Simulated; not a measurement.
# Geometry relaxation, with input and output: Sr$_{32}$O$_{31}$N (charge −1) (part 1 of 2)

System: Sr$_{32}$O$_{31}$N (defect cell, 64 atoms in the cell, total charge −1).
Method: DFT, PBEsol, PAW, plane waves.

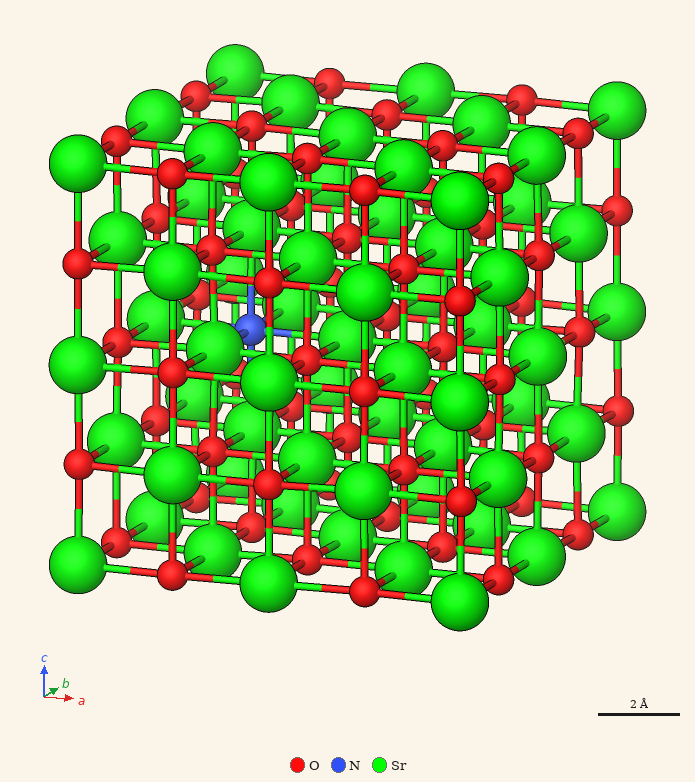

The structure as given in the input (ball-and-stick view of the cell of the calculation, seen slightly off an axis).

## Input file
```yaml
crystal:
  lattice:
    - [10.245493, 0.000000, 0.000000]
    - [0.000000, 10.245493, 0.000000]
    - [0.000000, 0.000000, 10.245493]
  atoms:
    - { symbol: O, position: [0.247964, 0.998832, 0.997220] }
    - { symbol: O, position: [0.249047, 0.000872, 0.501605] }
    - { symbol: O, position: [0.249160, 0.500810, 0.003194] }
    - { symbol: O, position: [0.751523, 0.999289, 0.002502] }
    - { symbol: O, position: [0.750586, 0.000295, 0.500904] }
    - { symbol: O, position: [0.750305, 0.498164, 0.001275] }
    - { symbol: O, position: [0.750195, 0.502156, 0.499128] }
    - { symbol: O, position: [0.998566, 0.249796, 0.998716] }
    - { symbol: O, position: [0.001440, 0.252000, 0.497563] }
    - { symbol: O, position: [0.000215, 0.752266, 0.997985] }
    - { symbol: O, position: [0.005319, 0.749799, 0.504271] }
    - { symbol: O, position: [0.497611, 0.252039, 0.001597] }
    - { symbol: O, position: [0.498042, 0.246793, 0.499893] }
    - { symbol: O, position: [0.500479, 0.751342, 0.997848] }
    - { symbol: O, position: [0.501814, 0.745654, 0.498676] }
    - { symbol: O, position: [0.003441, 0.000429, 0.250440] }
    - { symbol: O, position: [0.999714, 0.001698, 0.749313] }
    - { symbol: O, position: [0.000653, 0.499633, 0.246521] }
    - { symbol: O, position: [0.001336, 0.501465, 0.750575] }
    - { symbol: O, position: [0.500031, 0.999821, 0.246123] }
    - { symbol: O, position: [0.500868, 0.000727, 0.748857] }
    - { symbol: O, position: [0.501474, 0.498822, 0.251014] }
    - { symbol: O, position: [0.501008, 0.497625, 0.748147] }
    - { symbol: O, position: [0.249393, 0.251762, 0.248294] }
    - { symbol: O, position: [0.247118, 0.251343, 0.749903] }
    - { symbol: O, position: [0.248869, 0.752951, 0.248133] }
    - { symbol: O, position: [0.248499, 0.750894, 0.748676] }
    - { symbol: O, position: [0.749929, 0.252768, 0.248579] }
    - { symbol: O, position: [0.751581, 0.248679, 0.750503] }
    - { symbol: O, position: [0.752883, 0.752099, 0.248713] }
    - { symbol: O, position: [0.750901, 0.751002, 0.749296] }
    - { symbol: N, position: [0.247589, 0.497083, 0.496749] }
    - { symbol: Sr, position: [0.000538, 0.999292, 0.999409] }
    - { symbol: Sr, position: [0.998074, 0.004495, 0.496324] }
    - { symbol: Sr, position: [0.996003, 0.498936, 0.999660] }
    - { symbol: Sr, position: [0.998770, 0.499510, 0.498875] }
    - { symbol: Sr, position: [0.499457, 0.000297, 0.999151] }
    - { symbol: Sr, position: [0.500363, 0.002136, 0.499876] }
    - { symbol: Sr, position: [0.499490, 0.504182, 0.999649] }
    - { symbol: Sr, position: [0.499431, 0.501462, 0.494712] }
    - { symbol: Sr, position: [0.250280, 0.250537, 0.996571] }
    - { symbol: Sr, position: [0.255146, 0.252595, 0.502751] }
    - { symbol: Sr, position: [0.248994, 0.748363, 0.003450] }
    - { symbol: Sr, position: [0.249345, 0.751737, 0.501307] }
    - { symbol: Sr, position: [0.749840, 0.250758, 0.000266] }
    - { symbol: Sr, position: [0.749683, 0.246379, 0.498004] }
    - { symbol: Sr, position: [0.749182, 0.749246, 0.998219] }
    - { symbol: Sr, position: [0.751234, 0.750753, 0.497912] }
    - { symbol: Sr, position: [0.248237, 0.000008, 0.246270] }
    - { symbol: Sr, position: [0.247140, 0.002163, 0.752641] }
    - { symbol: Sr, position: [0.250275, 0.502513, 0.246442] }
    - { symbol: Sr, position: [0.248728, 0.501381, 0.748465] }
    - { symbol: Sr, position: [0.748150, 0.000618, 0.252966] }
    - { symbol: Sr, position: [0.752225, 0.999521, 0.748242] }
    - { symbol: Sr, position: [0.749663, 0.501435, 0.250761] }
    - { symbol: Sr, position: [0.753879, 0.499520, 0.751100] }
    - { symbol: Sr, position: [0.997727, 0.248653, 0.250571] }
    - { symbol: Sr, position: [0.999567, 0.254655, 0.751069] }
    - { symbol: Sr, position: [0.997875, 0.746861, 0.251303] }
    - { symbol: Sr, position: [0.001131, 0.752967, 0.748914] }
    - { symbol: Sr, position: [0.497861, 0.249489, 0.249928] }
    - { symbol: Sr, position: [0.500137, 0.249019, 0.750623] }
    - { symbol: Sr, position: [0.500198, 0.756242, 0.251913] }
    - { symbol: Sr, position: [0.501084, 0.749363, 0.750919] }
  symmetry: { detect: false }
kpoints:
  mp_grid: { grid: [1, 1, 1], shift: [0.25, 0.25, 0.25] }
hamiltonian:
  xc: pbesol
total_charge: -1
scf:
  occupations: { method: fermi_dirac, width: 0.01 }
relax:
  f_tol: 0.03
  max_steps: 80
  escape_saddle: false
  adjacent_minimum: "off"
output:
  forces: true
  eigenvalues: true
  populations: true
  charged_corrections: { epsilon: 14.5 }
```

Command:
```bash
dft run in.yaml --threads 8 --pin off --max-ram 17100MiB --runs-dir r --events-out ev --progress --plain
```

## Log
```
Pseudopotentials: kind: paw
Functional definition: PBEsol
  exchange = pbesol_x
  correlation = pbesol_c
Crystal: 64 atoms, lattice volume = 1075.471 Å³
Basis set: ecut = 420 eV, 21079 PW (Γ), exchange–correlation on 144×144×144 points (8 copies of the dense FFT grid, shifted against one another)
Bands: 320, of which v1, the nominal top of the filled ones, is band 256 counted from 1 (255 counted from 0)
Symmetry: 1 space group operations
k-points: 1
Non-local potential: O, projectors of the file, l = 0: 2, l = 1: 2, l = 2: 1
Non-local potential: N, projectors of the file, l = 0: 2, l = 1: 2, l = 2: 1
Non-local potential: Sr, projectors of the file, l = 0: 3, l = 1: 2, l = 2: 2
PAW form: soft (Blöchl's): semilocal exchange-correlation on the pseudo side does not see the compensation charge
PAW frozen core: O, regenerated for the run's functional, and the local potential with it (the file was generated under x = pbe(κ = 0.804, μ = 0.2195149727645171), c = pbe(β = 0.06672455060314922))
PAW frozen core: N, regenerated for the run's functional, and the local potential with it (the file was generated under x = pbe(κ = 0.804, μ = 0.2195149727645171), c = pbe(β = 0.06672455060314922))
PAW frozen core: Sr, regenerated for the run's functional, and the local potential with it (the file was generated under x = pbe(κ = 0.804, μ = 0.2195149727645171), c = pbe(β = 0.06672455060314922))
PAW one-centre angular grid: O, 110 points (default); XC on 64 Gauss nodes
PAW one-centre angular grid: N, 110 points (default); XC on 64 Gauss nodes
PAW one-centre angular grid: Sr, 110 points (default); XC on 64 Gauss nodes
Initial density: superposition of atomic densities (neutral atoms scaled as one to the charged cell's electrons: chi_scale 0, normalization atom), corrected by the library's trained network
Initial wavefunctions: pseudopotential atomic-orbital guess
Functional: x = pbesol(κ = 0.804, μ = 0.12345679012345678), c = pbesol(β = 0.046)
SCF iter   1: F=—  HF=-129601.423418 eV  |F-HF|=—  |Δ(HF+E_count)|=         —  Δρ=1.81e-2  dr2=3.53e0  ethr=1.77e-3  ⟨swp⟩=10.0  Hψ=1712  notcnv=0  defer=36
preconditioner: auto → Resta (q_TF=auto, 2.411 Å⁻¹)  ε∞=3.7  [insulator: Δε(μ)=2.091 eV  Ē_g=14.509 eV  σ=0.010 eV  W_gap=1.00  n_scr=250 (ndim 8)  ℏωp=24.0 eV  f_vac=0.000  D(μ)=0.00/eV (n_scr^D=0)  ε∞_Penn≈3.7]
SCF iter   2: F=—  HF=-129600.687600 eV  |F-HF|=—  |Δ(HF+E_count)|=   7.36e-1  Δρ=3.77e-3  dr2=2.88e-1  ethr=6.90e-4  ⟨swp⟩=2.0  Hψ=463  notcnv=0  defer=58
SCF iter   3: F=—  HF=-129600.626954 eV  |F-HF|=—  |Δ(HF+E_count)|=   6.06e-2  Δρ=1.30e-3  dr2=3.98e-2  ethr=5.62e-5  ⟨swp⟩=3.0  Hψ=367  notcnv=0  defer=58
SCF iter   4: F=—  HF=-129600.617491 eV  |F-HF|=—  |Δ(HF+E_count)|=   9.46e-3  Δρ=2.79e-4  dr2=1.29e-3  ethr=7.78e-6  ⟨swp⟩=4.0  Hψ=509  notcnv=0  defer=57
SCF iter   5: F=—  HF=-129600.615058 eV  |F-HF|=—  |Δ(HF+E_count)|=   2.43e-3  Δρ=1.42e-4  dr2=2.13e-4  ethr=2.52e-7  ⟨swp⟩=3.0  Hψ=660  notcnv=0  defer=57
SCF iter   6: F=-129600.615021 eV  HF=-129600.615026 eV  |F-HF|=5.20e-6  |Δ(HF+E_count)|=   3.24e-5  Δρ=3.09e-5  dr2=1.34e-5  ethr=4.39e-9  ⟨swp⟩=16.0  Hψ=2039  notcnv=0
SCF 1 converged in 6 iterations: F = -129600.615021 eV  dr2 = 1.34e-5
  greatest PAW one-centre occupation: 0.987 electrons in one spin orbital (limit 2), on the Sr atom at site 39 (counted from 0), in its partial waves of l = 0
relax step   1: F+E_penalty+E_count = -129600.61502059 eV  Δ(F+E_penalty+E_count) = +0.000e0 eV  max|allowed force component| = 8.309e-1 eV/Å  Δτ_max = 0.0000 Å  (6 SCF iters, dr2 threshold 2.25e-5 eV, accepted)
Initial density: handed on by an earlier stage of this run
Initial wavefunctions: those handed on with the density
iter 1 solved again at ethr=8.23e-4 eV; its pass at ethr=3.10e-3 eV (dr2=4.21e0 eV) is discarded
SCF iter   1: F=—  HF=-129600.258224 eV  |F-HF|=—  |Δ(HF+E_count)|=         —  Δρ=1.73e-2  dr2=4.27e0  ethr=8.23e-4  ⟨swp⟩=1.0  Hψ=1512  notcnv=0  defer=28
preconditioner: auto → Resta (q_TF=auto, 2.411 Å⁻¹)  ε∞=3.7  [insulator: Δε(μ)=2.794 eV  Ē_g=14.549 eV  σ=0.010 eV  W_gap=1.00  n_scr=250 (ndim 8)  ℏωp=24.0 eV  f_vac=0.000  D(μ)=0.00/eV (n_scr^D=0)  ε∞_Penn≈3.7]
SCF iter   2: F=—  HF=-129599.235189 eV  |F-HF|=—  |Δ(HF+E_count)|=    1.02e0  Δρ=7.06e-3  dr2=7.25e-1  ethr=8.23e-4  ⟨swp⟩=3.0  Hψ=362  notcnv=0  defer=28
SCF iter   3: F=—  HF=-129599.044165 eV  |F-HF|=—  |Δ(HF+E_count)|=   1.91e-1  Δρ=1.60e-3  dr2=2.29e-2  ethr=1.42e-4  ⟨swp⟩=4.0  Hψ=574  notcnv=0  defer=58
SCF iter   4: F=—  HF=-129599.042490 eV  |F-HF|=—  |Δ(HF+E_count)|=   1.68e-3  Δρ=5.33e-4  dr2=3.13e-3  ethr=4.46e-6  ⟨swp⟩=3.0  Hψ=468  notcnv=0  defer=58
SCF iter   5: F=—  HF=-129599.042136 eV  |F-HF|=—  |Δ(HF+E_count)|=   3.54e-4  Δρ=1.37e-4  dr2=2.67e-4  ethr=6.11e-7  ⟨swp⟩=2.0  Hψ=482  notcnv=0  defer=58
SCF iter   6: F=—  HF=-129599.042121 eV  |F-HF|=—  |Δ(HF+E_count)|=   1.44e-5  Δρ=6.01e-5  dr2=4.49e-5  ethr=5.22e-8  ⟨swp⟩=2.0  Hψ=486  notcnv=0  defer=58
SCF iter   7: F=-129599.042117 eV  HF=-129599.042119 eV  |F-HF|=2.00e-6  |Δ(HF+E_count)|=   1.72e-6  Δρ=1.52e-5  dr2=3.60e-6  ethr=8.43e-9  ⟨swp⟩=14.0  Hψ=1716  notcnv=0
SCF 2 converged in 7 iterations: F = -129599.042117 eV  dr2 = 3.60e-6
  greatest PAW one-centre occupation: 0.987 electrons in one spin orbital (limit 2), on the Sr atom at site 35 (counted from 0), in its partial waves of l = 0
relax step   2: F+E_penalty+E_count = -129599.04211737 eV  Δ(F+E_penalty+E_count) = +1.573e0 eV  max|allowed force component| = 2.281e0 eV/Å  Δτ_max = 0.1908 Å  (7 SCF iters, dr2 threshold 4.32e-5 eV, rejected (line search))
iter 1 solved again at ethr=4.51e-4 eV; its pass at ethr=3.10e-3 eV (dr2=2.31e0 eV) is discarded
SCF iter   1: F=—  HF=-129601.785040 eV  |F-HF|=—  |Δ(HF+E_count)|=         —  Δρ=1.26e-2  dr2=2.36e0  ethr=4.51e-4  ⟨swp⟩=1.0  Hψ=1309  notcnv=0  defer=50
preconditioner: auto → Resta (q_TF=auto, 2.411 Å⁻¹)  ε∞=3.7  [insulator: Δε(μ)=1.662 eV  Ē_g=14.609 eV  σ=0.010 eV  W_gap=1.00  n_scr=250 (ndim 8)  ℏωp=24.0 eV  f_vac=0.000  D(μ)=0.00/eV (n_scr^D=0)  ε∞_Penn≈3.7]
SCF iter   2: F=—  HF=-129601.242121 eV  |F-HF|=—  |Δ(HF+E_count)|=   5.43e-1  Δρ=5.20e-3  dr2=4.07e-1  ethr=4.51e-4  ⟨swp⟩=3.0  Hψ=369  notcnv=0  defer=50
SCF iter   3: F=—  HF=-129601.141597 eV  |F-HF|=—  |Δ(HF+E_count)|=   1.01e-1  Δρ=1.19e-3  dr2=1.20e-2  ethr=7.96e-5  ⟨swp⟩=3.0  Hψ=575  notcnv=0  defer=57
SCF iter   4: F=—  HF=-129601.139917 eV  |F-HF|=—  |Δ(HF+E_count)|=   1.68e-3  Δρ=3.88e-4  dr2=1.56e-3  ethr=2.34e-6  ⟨swp⟩=2.0  Hψ=473  notcnv=0  defer=57
SCF iter   5: F=—  HF=-129601.139839 eV  |F-HF|=—  |Δ(HF+E_count)|=   7.82e-5  Δρ=9.90e-5  dr2=1.40e-4  ethr=3.05e-7  ⟨swp⟩=2.0  Hψ=444  notcnv=0  defer=57
SCF iter   6: F=—  HF=-129601.139830 eV  |F-HF|=—  |Δ(HF+E_count)|=   9.35e-6  Δρ=5.61e-5  dr2=3.06e-5  ethr=2.73e-8  ⟨swp⟩=2.0  Hψ=487  notcnv=0  defer=57
SCF iter   7: F=—  HF=-129601.136548 eV  |F-HF|=—  |Δ(HF+E_count)|=   3.28e-3  Δρ=1.21e-5  dr2=1.89e-6  ethr=5.97e-9  ⟨swp⟩=2.0  Hψ=519  notcnv=0  defer=57
SCF iter   8: F=—  HF=-129601.136548 eV  |F-HF|=—  |Δ(HF+E_count)|=   1.51e-8  Δρ=3.79e-6  dr2=1.52e-7  ethr=3.69e-10  ⟨swp⟩=2.0  Hψ=484  notcnv=0  defer=57
SCF iter   9: F=-129601.136548 eV  HF=-129601.136548 eV  |F-HF|=1.00e-8  |Δ(HF+E_count)|=   1.83e-9  Δρ=1.38e-6  dr2=1.70e-8  ethr=1.95e-11  ⟨swp⟩=13.0  Hψ=1542  notcnv=0
SCF 3 converged in 9 iterations: F = -129601.136548 eV  dr2 = 1.70e-8
  greatest PAW one-centre occupation: 0.987 electrons in one spin orbital (limit 2), on the Sr atom at site 41 (counted from 0), in its partial waves of l = 0
relax step   3: F+E_penalty+E_count = -129601.13654816 eV  Δ(F+E_penalty+E_count) = -5.215e-1 eV  max|allowed force component| = 5.256e-2 eV/Å  Δτ_max = 0.0954 Å  (9 SCF iters, accepted)
SCF iter   1: F=—  HF=-129601.143133 eV  |F-HF|=—  |Δ(HF+E_count)|=         —  Δρ=5.20e-4  dr2=1.90e-3  ethr=1.42e-5  ⟨swp⟩=4.0  Hψ=493  notcnv=0  defer=57
preconditioner: auto → Resta (q_TF=auto, 2.411 Å⁻¹)  ε∞=3.7  [insulator: Δε(μ)=2.189 eV  Ē_g=14.612 eV  σ=0.010 eV  W_gap=1.00  n_scr=250 (ndim 8)  ℏωp=24.0 eV  f_vac=0.000  D(μ)=0.00/eV (n_scr^D=0)  ε∞_Penn≈3.7]
SCF iter   2: F=—  HF=-129601.143036 eV  |F-HF|=—  |Δ(HF+E_count)|=   9.71e-5  Δρ=2.47e-4  dr2=5.29e-4  ethr=3.70e-7  ⟨swp⟩=3.0  Hψ=572  notcnv=0  defer=57
SCF iter   3: F=—  HF=-129601.142896 eV  |F-HF|=—  |Δ(HF+E_count)|=   1.40e-4  Δρ=3.81e-5  dr2=1.42e-5  ethr=1.03e-7  ⟨swp⟩=2.0  Hψ=481  notcnv=0  defer=57
SCF iter   4: F=—  HF=-129601.139682 eV  |F-HF|=—  |Δ(HF+E_count)|=   3.21e-3  Δρ=1.24e-5  dr2=1.43e-6  ethr=2.77e-9  ⟨swp⟩=2.0  Hψ=519  notcnv=0  defer=57
SCF iter   5: F=—  HF=-129601.139682 eV  |F-HF|=—  |Δ(HF+E_count)|=   3.62e-7  Δρ=3.80e-6  dr2=1.31e-7  ethr=2.79e-10  ⟨swp⟩=2.0  Hψ=472  notcnv=0  defer=57
SCF iter   6: F=-129601.139682 eV  HF=-129601.139682 eV  |F-HF|=4.42e-9  |Δ(HF+E_count)|=   3.00e-8  Δρ=1.22e-6  dr2=1.45e-8  ethr=1.95e-11  ⟨swp⟩=12.0  Hψ=1415  notcnv=0
SCF 4 converged in 6 iterations: F = -129601.139682 eV  dr2 = 1.45e-8
relax step   4: F+E_penalty+E_count = -129601.13968206 eV  Δ(F+E_penalty+E_count) = -3.134e-3 eV  max|allowed force component| = 2.361e-3 eV/Å  Δτ_max = 0.0096 Å  (6 SCF iters, accepted)
```

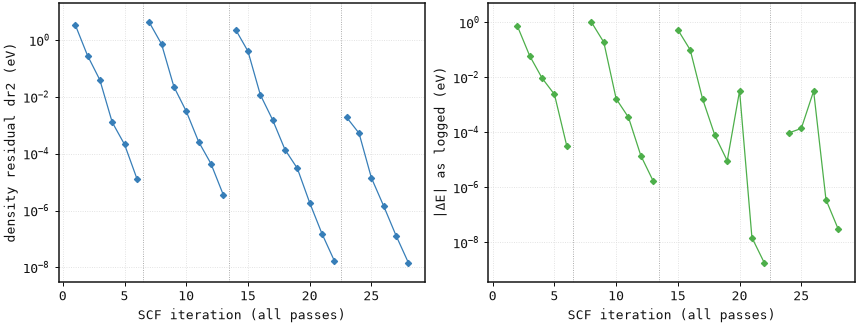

Convergence of the self-consistent field: density residual dr2 and size of the energy change against the SCF iteration. The dotted lines part the SCF passes of the relaxation: geometry steps, rejected trials and re-solves on a re-selected basis. The passes take 6, 7, 9 and 6 iterations.

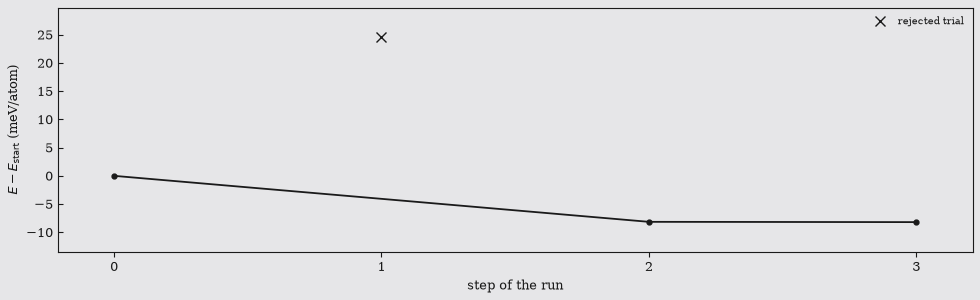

Progress of the relaxation, step by step (the first geometry is step 0 here and step 1 in the log).

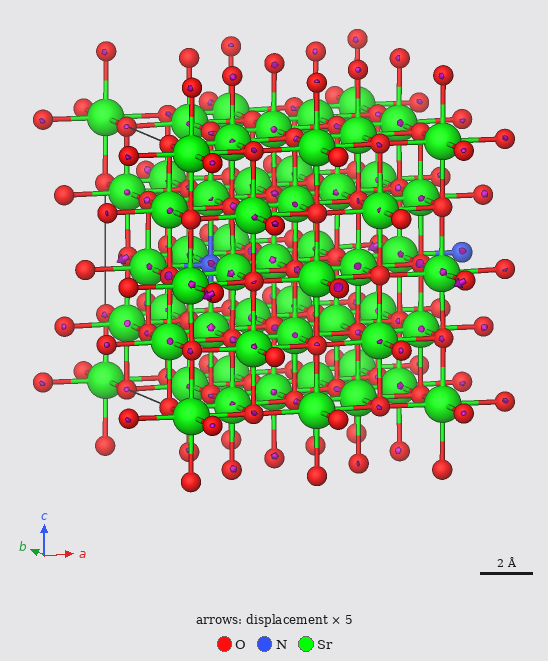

The starting structure with the displacements as pink arrows, magnified 5 times (ball-and-stick view of the cell of the calculation, with bonded neighbours outside it, seen slightly off an axis). The largest move is that of O11, 0.10 Å. By element the largest moves are O 0.10 Å, Sr 0.07 Å, N 0.05 Å. The cell doesn't change. Distances before and after: O13–Sr42 2.489 → 2.592 Å, O15–Sr38 2.628 → 2.532 Å, O11–Sr44 2.500 → 2.592 Å, O22–Sr63 2.637 → 2.554 Å. Among the angles that change: Sr36–O11–Sr44 91.9° → 87.4°, O15–Sr63–O20 93.8° → 89.5°, Sr48–O11–Sr59 86.9° → 90.8°. The energy falls by 8.2 meV per atom in 3 geometry steps. Largest force component: 0.83 eV/Å at the start, 0.0024 eV/Å at the end. The line search rejected the trial step at point 1 (counted from 0) and went back. (Atoms are counted from 1 in the order of the input.)

Run time: a run of the PBEsol relaxation behind this (64 atoms in its input) took 5.1 s of wall time on one NVIDIA GB300 GPU, with 8 threads of Arm Neoverse V2. The host was shared, and the program was a development build.
